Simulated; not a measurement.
CH$_{4}$ClGa

The calculation's input:

```
crystal:
  periodic: [false, false, false]
  atoms:
    - { symbol: Ga, position_ang: [0.0, 0.0, 0.0] }
    - { symbol: H, position_ang: [0.0, 0.0, 1.57] }
    - { symbol: C, position_ang: [1.7147, 0.0, -0.99] }
    - { symbol: H, position_ang: [2.0443, -1.0462, -1.1602] }
    - { symbol: H, position_ang: [1.5782, 0.508, -1.9674] }
    - { symbol: H, position_ang: [2.4842, 0.5381, -0.3982] }
    - { symbol: Cl, position_ang: [-1.9398, 0.0, -1.12] }
basis:
  gaussian: { orbitals: def2-SVP }
hamiltonian:
  xc: pbe
  dispersion: d4
relax:
  f_tol: 0.02
  max_steps: 40
output:
  orbitals: {}
```

Run with:

```sh
dft run input.yaml --threads 1 --pin off --max-ram 2048MiB --backend cpu --events-out ev --progress --plain --runs-dir out
```

The fields are those of the run's last geometry, not of the input's.

Method: RKS PBE-D4/def2-SVP.

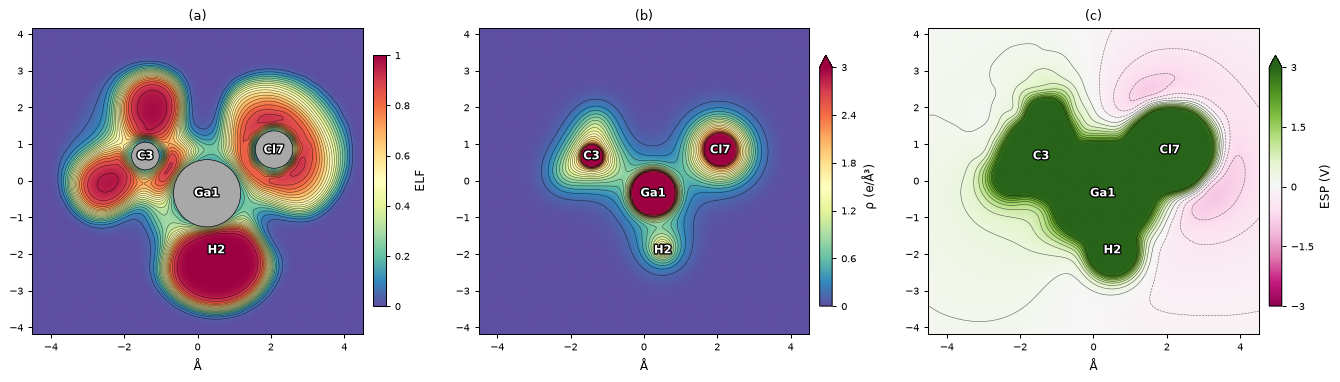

Figure 1. (a) electron localisation function; (b) total electron density; (c) electrostatic potential on the plane of atoms H2, Ga1 and Cl7. Grey discs cover the atomic cores in the ELF map.

What do the fields say about this system?

Answer. Atoms in the plane: Ga, H, C and Cl.
C–Ga (1.96 Å): ρ at the midpoint is about 0.79 e/Å³; the ELF peaks at about 0.90 in the valence shell of C, 0.7 Å from its nucleus, and is about 0.60 at the midpoint.
Ga–Cl (2.18 Å): ρ at the midpoint is about 0.64 e/Å³; the ELF peaks at about 0.85 in the valence shell of Cl, 0.8 Å from its nucleus, and is about 0.55 at the midpoint.
Ga–H (1.57 Å): the density is about 0.97 e/Å³ at the midpoint; the ELF climbs to about 1 towards the hydrogen.
The ELF also peaks beside Cl7, away from the bonds: lone-pair regions.
In this plane, outside the dense part of the molecule, the potential is most negative (−0.9 V) near Cl7.

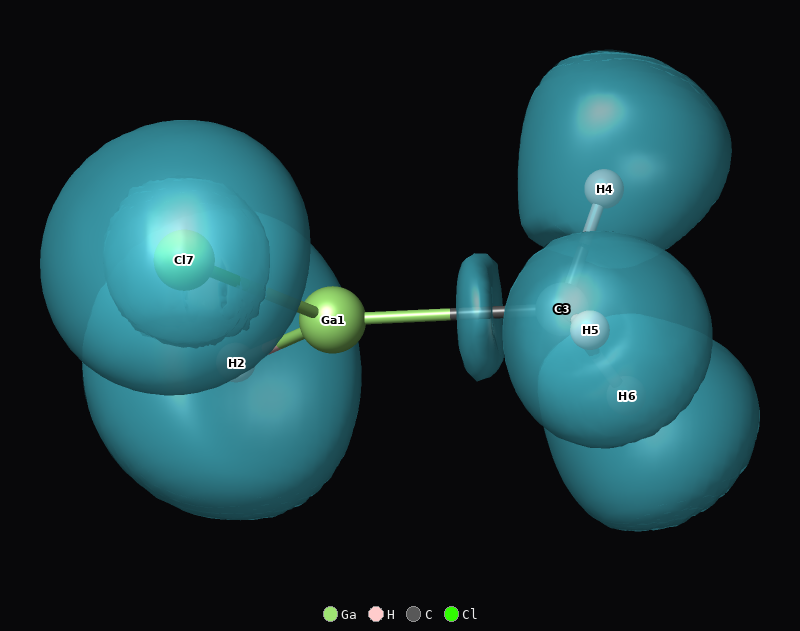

Figure 2. Isosurface of the ELF at 0.8 (cyan), seen from one side. Only the valence region is drawn (cores and ρ < 0.01 e/Å³ removed).

Identify the bonds, lone pairs and shells in this picture.

Answer. The surface consists of four regions around hydrogen nuclei, one lobe of the valence shell of C pointing towards Ga (polar bonds) and one region wrapped around Cl (its valence shell).

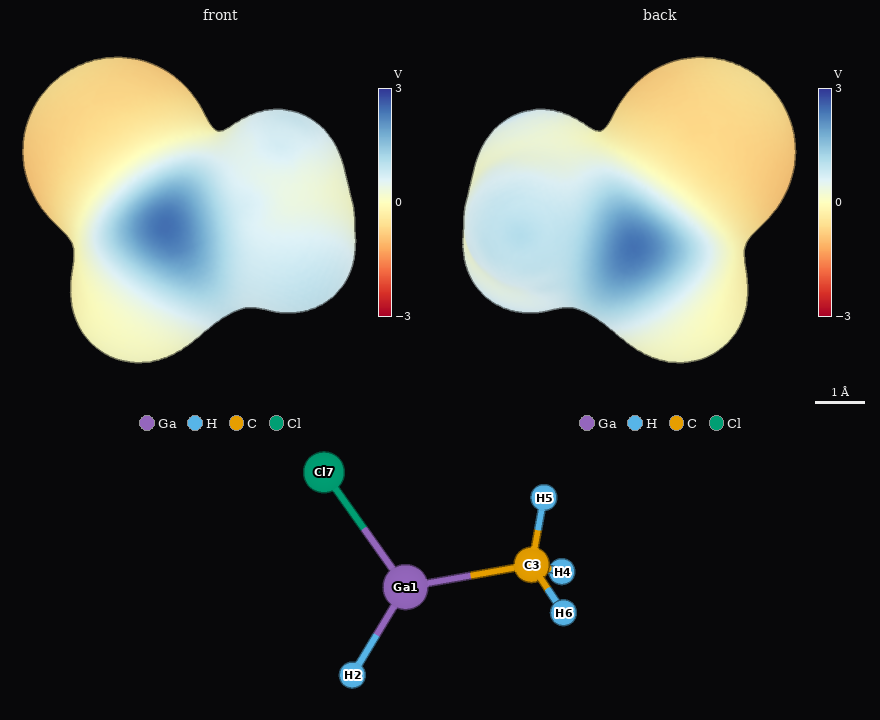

Figure 3. The molecular electrostatic potential painted on the density surface at 0.002 e/bohr³, seen from the front and from behind; the colour scale runs from red (negative) to blue (positive). The bare structure is drawn below in the same view.

Describe the electrostatic potential map.

Answer. The most negative region (about −0.9 V) lies over Cl7, the most positive (about +2.4 V) over Ga1.

Run time: the PBE-D4/def2-SVP relaxation behind this (7 atoms in its input) took 13 s on one thread of Arm Neoverse V2, with a peak memory of 0.12 GiB. The host was shared, and the program was a development build.
